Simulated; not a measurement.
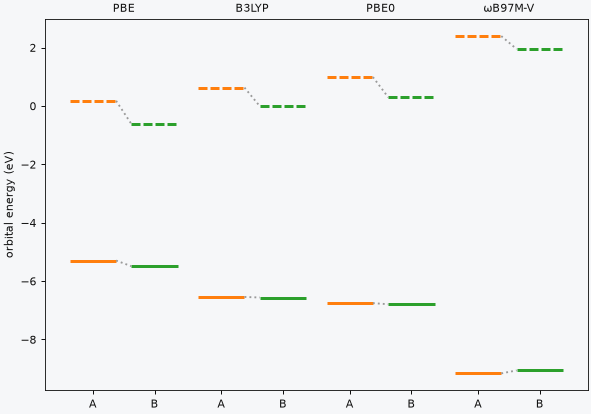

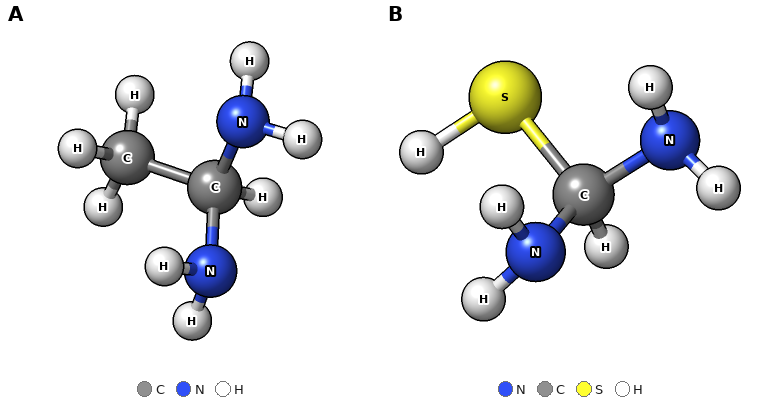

One change: A, C₂H₈N₂ (SMILES CC(N)N), becomes B, CH₆N₂S (SMILES NC(N)S). CH₃ on C is replaced by SH. HOMO (solid) and LUMO (dashed) computed in def2-TZVPP at PBE0-D4/def2-TZVP geometries, both minima by their frequencies, gas phase. Empty levels above zero depend strongly on the basis.

Question: What does the change do to HOMO and LUMO?

Answer: PBE: the HOMO falls by 0.20 eV, the LUMO falls by 0.80 eV, and the separation goes from 5.47 to 4.87 eV. B3LYP: the HOMO falls by 0.02 eV, the LUMO falls by 0.64 eV, and the separation goes from 7.17 to 6.55 eV. PBE0: the HOMO falls by 0.04 eV, the LUMO falls by 0.70 eV, and the separation goes from 7.74 to 7.09 eV. ωB97M-V: the HOMO rises by 0.10 eV, the LUMO falls by 0.45 eV, and the separation goes from 11.55 to 11.00 eV.

Question: Do the functionals agree on the effect?

Answer: Not on every direction; the HOMO shift lies between −0.20 and 0.10 eV and the LUMO shift between −0.80 and −0.45 eV, while the separations themselves differ by up to 6.1 eV between functionals.
